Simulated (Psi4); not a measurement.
# C5H8OS (SMILES O=C1CCSCC1) at CAM-B3LYP/6-31G(d) (spherical functions)

Aim: the vertical singlet–triplet gap of C5H8OS at CAM-B3LYP/6-31G* (spherical functions), from 2 runs. 

The calculation is run with Psi4 1.11.

2 further runs of the same task are left out: 1 that didn't finish, 1 set aside as unsound or not needed. Runs told in other sessions of the task aren't counted.

## (1) Starting point

The species is C5H8OS (15 atoms), meant as a singlet with charge 0. As SMILES, `O=C1CCSCC1`. The shape is that of a PBE0-D4/def2-TZVP optimisation. This is one conformer, not always the lowest.

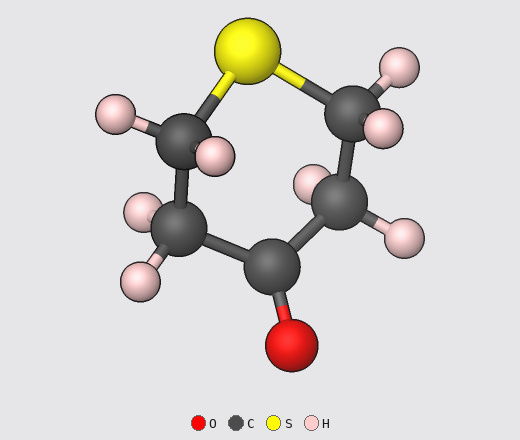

Viewed from a chosen angle; oxygen red, carbon dark grey, sulfur yellow, hydrogen pink.

## (2) A single-point energy at CAM-B3LYP/6-31G(d) (spherical functions)

c5h8os.xyz

```xyz
15
C5H8OS
O     -0.037620    -1.744930    -1.667910
C      0.003830    -1.073350    -0.667010
C     -1.249860    -0.699290     0.088550
C     -1.372560     0.803280     0.322580
S      0.019010     1.480310     1.243270
C      1.318290     0.938540     0.120390
C      1.312530    -0.570500    -0.103980
H     -1.223830    -1.206190     1.059550
H     -2.104610    -1.075940    -0.477540
H     -2.264810     1.026220     0.910330
H     -1.467860     1.333790    -0.629470
H      2.261460     1.253730     0.570230
H      1.217240     1.468760    -0.831230
H      1.482190    -1.070170     0.856220
H      2.106600    -0.864270    -0.793960
```

job.py

```python
import psi4

psi4.set_memory(2200000000)
psi4.set_num_threads(1)
psi4.core.set_output_file('psi4.out', False)

with open('c5h8os.xyz') as f:
    atoms = ''.join(f.readlines()[2:])
geom = psi4.geometry('0 1\n' + atoms + 'symmetry c1\nno_reorient\nno_com')

options = {'basis': '6-31G*', 'puream': True, 'e_convergence': 1e-09, 'd_convergence': 1e-08, 'scf_type': 'pk', 'dft_radial_points': 99, 'dft_spherical_points': 590}
psi4.set_options(options)

e_tot, wfn = psi4.energy('cam-b3lyp', return_wfn=True)
psi4.oeprop(wfn, 'WIBERG_LOWDIN_INDICES', 'DIPOLE', 'LOWDIN_CHARGES', title='CAM-B3LYP')
print('E =', round(e_tot, 9))
for k, v in sorted(psi4.core.scalar_variables().items()):
    print(f'{k:45s} {v:18.10f}')
```

Started as:

```console
$ python job.py
```

psi4.out:

```text
[...]
  Running in c1 symmetry.
[...]
  Nuclear repulsion =  373.607238409784600
[...]
  Multiplicity = 1
[...]
  Nalpha       = 31
  Nbeta        = 31
[...]
    Number of basis functions: 118
[...]
   @RKS iter   1:  -668.35517574779988   -2.84743e-01   6.04293e-03 DIIS/ADIIS
[...]
   @RKS iter  12:  -668.60472980961913   -2.16005e-12   5.95564e-09 DIIS
[...]
    Orbital Energies [Eh]
    ---------------------
    Doubly Occupied:
       1A    -88.929164     2A    -19.210983     3A    -10.347446
       4A    -10.291614     5A    -10.291578     6A    -10.265634
       7A    -10.265581     8A     -8.007044     9A     -5.972352
      10A     -5.968634    11A     -5.961507    12A     -1.127128
      13A     -0.934184    14A     -0.859402    15A     -0.822522
      16A     -0.723544    17A     -0.682889    18A     -0.608981
      19A     -0.548995    20A     -0.541967    21A     -0.528943
      22A     -0.504122    23A     -0.499582    24A     -0.479027
      25A     -0.465428    26A     -0.441862    27A     -0.415448
      28A     -0.405587    29A     -0.373378    30A     -0.308421
      31A     -0.289711
[...]
  @RKS Final Energy:  -668.60472980961913
   => Energetics <=
    Nuclear Repulsion Energy =            373.6072384097845998
    One-Electron Energy =               -1657.5593664408897894
    Two-Electron Energy =                 663.0379999196403560
    DFT Exchange-Correlation Energy =     -47.6906016981543743
    Empirical Dispersion Energy =           0.0000000000000000
    VV10 Nonlocal Energy =                  0.0000000000000000
    Total Energy =                       -668.6047298096191298
[...]
 Multipole Moments:
 ------------------------------------------------------------------------------------
     Multipole            Electronic (a.u.)      Nuclear  (a.u.)        Total (a.u.)
 ------------------------------------------------------------------------------------
 L = 1.  Multiply by 2.5417464519 to convert [e a0] to [Debye]
 Dipole X            :         -0.1445764            0.1567717            0.0121953
 Dipole Y            :        -12.8998380           13.1969591            0.2971211
 Dipole Z            :        -10.5545919           10.9157195            0.3611276
 Magnitude           :                                                    0.4678064
[...]
```

The script printed:

```text
E = -668.60472981
CURRENT ENERGY                                   -668.6047298096
CURRENT REFERENCE ENERGY                         -668.6047298096
DD SOLVATION ENERGY                                 0.0000000000
DFT FUNCTIONAL TOTAL ENERGY                      -668.6047298096
DFT TOTAL ENERGY                                 -668.6047298096
DFT VV10 ENERGY                                     0.0000000000
DFT XC ENERGY                                     -47.6906016982
GRID ELECTRONS ALPHA                               30.9999987727
GRID ELECTRONS BETA                                30.9999987727
GRID ELECTRONS TOTAL                               61.9999975454
NUCLEAR REPULSION ENERGY                          373.6072384098
ONE-ELECTRON ENERGY                             -1657.5593664409
PCM POLARIZATION ENERGY                             0.0000000000
PE ENERGY                                           0.0000000000
SCF ITERATION ENERGY                             -668.6047298096
SCF ITERATIONS                                     12.0000000000
SCF TOTAL ENERGY                                 -668.6047298096
TWO-ELECTRON ENERGY                               663.0379999196
XC GRID RADIAL POINTS                              99.0000000000
XC GRID SPHERICAL POINTS                          590.0000000000
XC GRID TOTAL POINTS                           807368.0000000000
```

Wall time 85 s (1 thread of Intel Xeon Platinum 8259CL at 2.50GHz (Skylake/Cascade Lake), shared host); peak memory 0.93 GiB.

## (3) The triplet: energy and gradient at UCAM-B3LYP/6-31G(d) (spherical functions)

c5h8os.dat

```
memory 2200 MB

molecule {
  0 3
  O     -0.037620    -1.744930    -1.667910
  C      0.003830    -1.073350    -0.667010
  C     -1.249860    -0.699290     0.088550
  C     -1.372560     0.803280     0.322580
  S      0.019010     1.480310     1.243270
  C      1.318290     0.938540     0.120390
  C      1.312530    -0.570500    -0.103980
  H     -1.223830    -1.206190     1.059550
  H     -2.104610    -1.075940    -0.477540
  H     -2.264810     1.026220     0.910330
  H     -1.467860     1.333790    -0.629470
  H      2.261460     1.253730     0.570230
  H      1.217240     1.468760    -0.831230
  H      1.482190    -1.070170     0.856220
  H      2.106600    -0.864270    -0.793960
  symmetry c1
}

set {
  basis                6-31G*
  reference            uks
  puream               true
  e_convergence        1e-09
  d_convergence        1e-08
  scf_type             pk
  dft_radial_points    99
  dft_spherical_points 590
  maxiter              100
}

gradient("cam-b3lyp")
```

Started as:

```console
$ psi4 c5h8os.dat c5h8os.out -n 1
```

c5h8os.out:

```text
[...]
  Running in c1 symmetry.
[...]
  Nuclear repulsion =  373.607238409784600
[...]
  Multiplicity = 3
[...]
  Nalpha       = 32
  Nbeta        = 30
[...]
    Number of basis functions: 118
[...]
   @UKS iter   1:  -667.96476604246311    1.05667e-01   7.48168e-03 DIIS/ADIIS
[...]
   @UKS iter  18:  -668.46610096757308   -2.95586e-12   5.02724e-09 DIIS
[...]
   @S^2 Observed:                2.005576737E+00
[...]
  @UKS Final Energy:  -668.46610096757308
   => Energetics <=
    Nuclear Repulsion Energy =            373.6072384097845998
    One-Electron Energy =               -1657.4086353585303186
    Two-Electron Energy =                 663.0319009522515898
    DFT Exchange-Correlation Energy =     -47.6966049710790330
    Empirical Dispersion Energy =           0.0000000000000000
    VV10 Nonlocal Energy =                  0.0000000000000000
    Total Energy =                       -668.4661009675730838
  UHF NO Occupations:
  HONO-2 :   30  A 1.9990293
  HONO-1 :   31  A 1.0000000
[...]
 Multipole Moments:
 ------------------------------------------------------------------------------------
     Multipole            Electronic (a.u.)      Nuclear  (a.u.)        Total (a.u.)
 ------------------------------------------------------------------------------------
 L = 1.  Multiply by 2.5417464519 to convert [e a0] to [Debye]
 Dipole X            :         -0.0006093           -0.0040343           -0.0046435
 Dipole Y            :          0.0258548           -0.0062044            0.0196504
 Dipole Z            :          0.0092359           -0.0579655           -0.0487296
 Magnitude           :                                                    0.0527473
[...]
  -Total Gradient:
     Atom            X                  Y                   Z
    ------   -----------------  -----------------  -----------------
       1        0.004715597929     0.080140599944     0.116372664411
       2       -0.003985131461    -0.085673129602    -0.110306683253
       3        0.003663258740     0.004723217969     0.000477690306
       4        0.005066267035    -0.000384142760     0.005106224684
       5       -0.000381867003    -0.004205594102    -0.007892502226
       6       -0.004188590692    -0.000844050444     0.005800624274
       7       -0.003997655394     0.004328883270     0.001062011589
       8        0.003680664748     0.001329988873    -0.003875601915
       9        0.002885919532    -0.001041794540    -0.001360339802
      10        0.001730389149     0.000648915149    -0.001748022835
      11        0.000216954826     0.000469060331     0.001005668544
      12       -0.002025238795     0.000459858533    -0.001464940319
[...]
```

It took 3.8 min on 1 thread of Intel Xeon Platinum 8259CL at 2.50GHz (Skylake/Cascade Lake), shared host; peak memory 0.93 GiB.

## (4) Results

Level: CAM-B3LYP/6-31G* (spherical functions).

```
                                        quantity          value
                           singlet: total energy  -668.60473 Eh
                          singlet: dipole moment         1.19 D
                            singlet: HOMO energy       -7.88 eV
                            singlet: LUMO energy        0.98 eV
                          singlet: HOMO–LUMO gap        8.87 eV
                           triplet: total energy  -668.46610 Eh
                          triplet: dipole moment         0.13 D
     triplet: HOMO energy (highest over α and β)       -4.61 eV
      triplet: LUMO energy (lowest over α and β)       -2.81 eV
                                   triplet: ⟨S²⟩          2.006
               triplet: largest force on an atom     7.270 eV/Å
vertical energy of the triplet above the singlet       3.772 eV
```

In words: At this shape the triplet lies 3.77 eV (364 kJ/mol) above the singlet.
